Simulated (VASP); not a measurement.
ELF calculation of NiO (part 1 of 2)

NiO (F-43m, 2 atoms in the cell), computed with Kohn-Sham DFT of a periodic cell, PBE, VASP PAW PBE potentials, recommended, spin-polarised (VASP 6.6.1).

The structure was built on a prototype by a generator; it need not be a known phase.

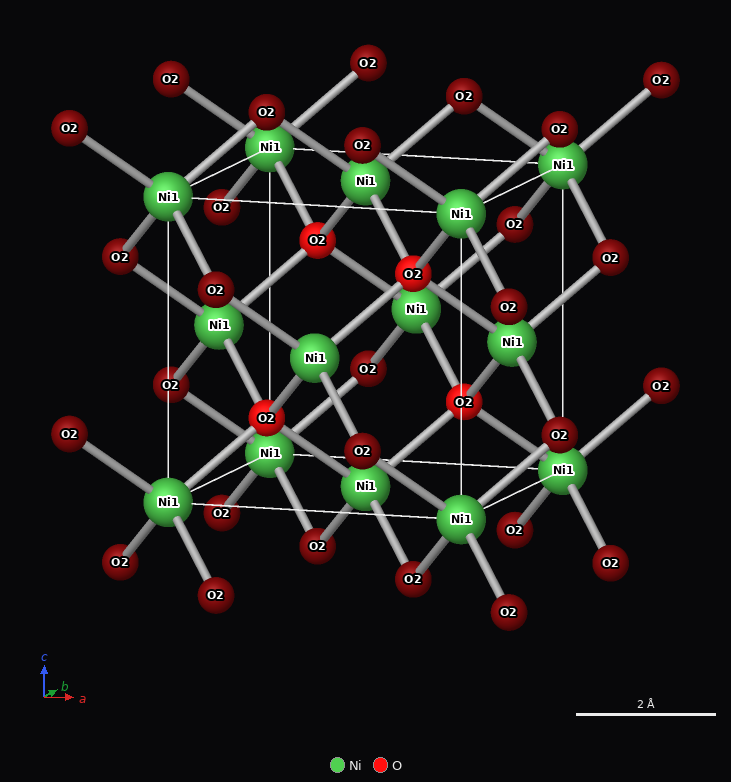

Figure 1. The structure (ball-and-stick view of the cell 4 times as large as that of the calculation, set on its symmetry axes, seen slightly off an axis; neighbours outside the cell are drawn fainter; atoms are numbered from 1 in the order of the input). Near neighbours in the crystal (not all of them lie inside the picture): Ni has 4 O at 1.94 Å; O has 4 Ni at 1.94 Å.

## Results in brief

- outcome: converged
- space group (tolerance 0.01 Å): F-43m (216)
- electrons treated: 16
- free energy: −11.5935 eV
- Fermi energy of the self-consistent step: 5.602 eV
- gap on the k-point mesh: none (metallic)
- net moment of the cell: 1.94 μB
- pressure: 0.39 GPa
- largest force (length of the vector): under 0.001 eV/Å
- hardware: 1 thread of Intel Xeon (Granite Rapids), 96 GiB of memory available, shared host
- wall time: 11 s
- peak memory: 0.16 GiB

## INCAR
```
SYSTEM = NiO
PREC = Accurate
ENCUT = 520
EDIFF = 1E-6
ISMEAR = 0
SIGMA = 0.02
LREAL = .False.
LASPH = .True.
NELM = 150
ALGO = Normal
ISIF = 2
LWAVE = .False.
LCHARG = .True.
ISPIN = 2
MAGMOM = 1 0
LORBIT = 11
LMAXMIX = 4
GGA = PE
LELF = .True.
```

## KPOINTS
```
Automatic mesh
0
Gamma
  10 10 10
  0 0 0
```

## POSCAR
```
NiO
1.0
    0.0000000000      2.2406300000      2.2406300000
    2.2406300000      0.0000000000      2.2406300000
    2.2406300000      2.2406300000      0.0000000000
Ni O
1 1
Direct
    0.0000000000      0.0000000000      0.0000000000
    0.7500000000      0.7500000000      0.7500000000
```

Command:
```bash
cat potpaw_PBE.64/Ni/POTCAR potpaw_PBE.64/O/POTCAR > POTCAR
mpirun -np 1 vasp_std > vasp.out
```

## OSZICAR
```
N       E                     dE             d eps       ncg     rms          rms(c)
DAV:   1     0.920672559153E+02    0.92067E+02   -0.76891E+03  2452   0.144E+03
DAV:   2    -0.773816109914E+01   -0.99805E+02   -0.88275E+02  2614   0.283E+02
DAV:   3    -0.142472271017E+02   -0.65091E+01   -0.62816E+01  2744   0.828E+01
DAV:   4    -0.143213906380E+02   -0.74164E-01   -0.74102E-01  2754   0.900E+00
DAV:   5    -0.143229302837E+02   -0.15396E-02   -0.15396E-02  2744   0.136E+00    0.177E+01
DAV:   6    -0.138085302478E+02    0.51440E+00   -0.30313E+01  2691   0.107E+02    0.236E+01
DAV:   7    -0.115882905202E+02    0.22202E+01   -0.12190E+01  2718   0.899E+01    0.683E+00
DAV:   8    -0.116052136602E+02   -0.16923E-01   -0.60013E-01  2734   0.103E+01    0.385E+00
DAV:   9    -0.115907431849E+02    0.14470E-01   -0.11978E-01  3561   0.643E+00    0.141E+00
DAV:  10    -0.115948302839E+02   -0.40871E-02   -0.11799E-02  2728   0.162E+00    0.629E-01
DAV:  11    -0.115934107809E+02    0.14195E-02   -0.15090E-02  3391   0.264E+00    0.222E-01
DAV:  12    -0.115934948959E+02   -0.84115E-04   -0.16491E-03  2923   0.671E-01    0.632E-02
DAV:  13    -0.115935010344E+02   -0.61385E-05   -0.37971E-04  3132   0.200E-01    0.356E-02
DAV:  14    -0.115935077337E+02   -0.66993E-05   -0.24205E-05  2850   0.793E-02    0.185E-02
DAV:  15    -0.115935074007E+02    0.33301E-06   -0.12042E-05  2765   0.376E-02    0.468E-03
DAV:  16    -0.115935074612E+02   -0.60509E-07   -0.48906E-07  1515   0.101E-02
   1 F= -.11593507E+02 E0= -.11593170E+02  d E =-.675882E-03  mag=     1.9356
```

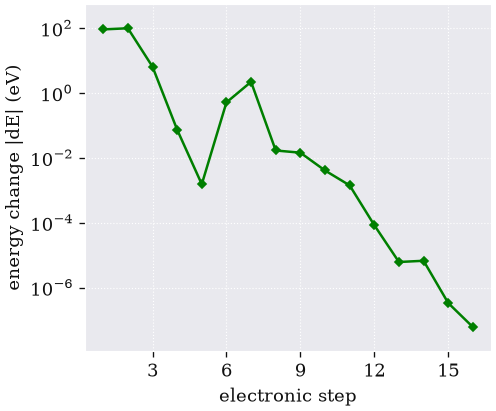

Figure 2. Convergence of the self-consistent field: energy change |dE| against the electronic step. It takes 16 electronic steps. The density is held fixed in the first few steps, and dE rises again when its update begins.

## Parts of OUTCAR
```
SYSTEM = NiO
   PREC = Accurate
   ENCUT = 520
   EDIFF = 1E-6
   ISMEAR = 0
   LREAL = .False.
   LASPH = .True.
   NELM = 150
   ISIF = 2
   ISPIN = 2
   LORBIT = 11
   GGA = PE

 ion  position               nearest neighbor table
   1  0.000  0.000  0.000-   2 1.94   2 1.94   2 1.94   2 1.94
   2  0.750  0.750  0.750-   1 1.94   1 1.94   1 1.94   1 1.94

  LATTYP: Found a face centered cubic cell.
 ALAT       =     4.4812600000

  Lattice vectors:

 A1 = (   0.0000000000,   2.2406300000,   2.2406300000)
 A2 = (   2.2406300000,   0.0000000000,   2.2406300000)
 A3 = (   2.2406300000,   2.2406300000,   0.0000000000)

Analysis of symmetry for initial positions (statically):
=====================================================================
 Subroutine PRICEL returns:
 Original cell was already a primitive cell.

 Routine SETGRP: Setting up the symmetry group for a
 face centered cubic supercell.

 Subroutine GETGRP returns: Found 24 space group operations
 (whereof 24 operations were pure point group operations)
 out of a pool of 48 trial point group operations.

The static configuration has the point symmetry T_d .

Analysis of symmetry for dynamics (positions and initial velocities):
=====================================================================
 Subroutine PRICEL returns:
 Original cell was already a primitive cell.

 Routine SETGRP: Setting up the symmetry group for a
 face centered cubic supercell.

 Subroutine GETGRP returns: Found 24 space group operations
 (whereof 24 operations were pure point group operations)
 out of a pool of 48 trial point group operations.

The dynamic configuration has the point symmetry T_d .

Analysis of structural, dynamic, and magnetic symmetry:
=====================================================================
 Subroutine PRICEL returns:
 Original cell was already a primitive cell.

 Routine SETGRP: Setting up the symmetry group for a
 face centered cubic supercell.

 Subroutine GETGRP returns: Found 24 space group operations
 (whereof 24 operations were pure point group operations)
 out of a pool of 48 trial point group operations.

The overall configuration has the point symmetry T_d .

 Subroutine INISYM returns: Found 24 space group operations
 (whereof 24 operations are pure point group operations),
 and found     1 'primitive' translations

----------------------------------------------------------------------------------------

                                     Primitive cell

  volume of cell :      22.4978

  direct lattice vectors                    reciprocal lattice vectors
     0.000000000  2.240630000  2.240630000    -0.223151524  0.223151524  0.223151524
     2.240630000  0.000000000  2.240630000     0.223151524 -0.223151524  0.223151524
     2.240630000  2.240630000  0.000000000     0.223151524  0.223151524 -0.223151524

  length of vectors
     3.168729334  3.168729334  3.168729334     0.386509778  0.386509778  0.386509778

  position of ions in fractional coordinates (direct lattice)
     0.000000000  0.000000000  0.000000000
     0.750000000  0.750000000  0.750000000

  ion indices of the primitive-cell ions
   primitive index   ion index
                 1           1
                 2           2

----------------------------------------------------------------------------------------

 KPOINTS: Automatic mesh

Automatic generation of k-mesh.
 Grid dimensions read from file:
 generate k-points for:   10   10   10

 Generating k-lattice:

  Cartesian coordinates                     Fractional coordinates (reciprocal lattice)
    -0.022315152  0.022315152  0.022315152     0.100000000  0.000000000  0.000000000
     0.022315152 -0.022315152  0.022315152     0.000000000  0.100000000  0.000000000
     0.022315152  0.022315152 -0.022315152     0.000000000  0.000000000  0.100000000

  Length of vectors
     0.038650978  0.038650978  0.038650978

  Shift w.r.t. Gamma in fractional coordinates (k-lattice)
     0.000000000  0.000000000  0.000000000

 Subroutine IBZKPT returns following result:
 ===========================================

 Found     47 irreducible k-points:

 Following reciprocal coordinates:
            Coordinates               Weight
  0.000000  0.000000  0.000000      1.000000
  0.100000  0.000000  0.000000      8.000000
  0.200000  0.000000  0.000000      8.000000
  0.300000  0.000000  0.000000      8.000000
  0.400000  0.000000  0.000000      8.000000
  0.500000  0.000000  0.000000      4.000000
  0.100000  0.100000  0.000000      6.000000
  0.200000  0.100000  0.000000     24.000000
  0.300000  0.100000  0.000000     24.000000
  0.400000  0.100000  0.000000     24.000000
  0.500000  0.100000  0.000000     24.000000
 -0.400000  0.100000  0.000000     24.000000
 -0.300000  0.100000  0.000000     24.000000
 -0.200000  0.100000  0.000000     24.000000
 -0.100000  0.100000  0.000000     12.000000
  0.200000  0.200000  0.000000      6.000000
  0.300000  0.200000  0.000000     24.000000
  0.400000  0.200000  0.000000     24.000000
  0.500000  0.200000  0.000000     24.000000
 -0.400000  0.200000  0.000000     24.000000
 -0.300000  0.200000  0.000000     24.000000
 -0.200000  0.200000  0.000000     12.000000
  0.300000  0.300000  0.000000      6.000000
  0.400000  0.300000  0.000000     24.000000
 [... further k-points ...]
```
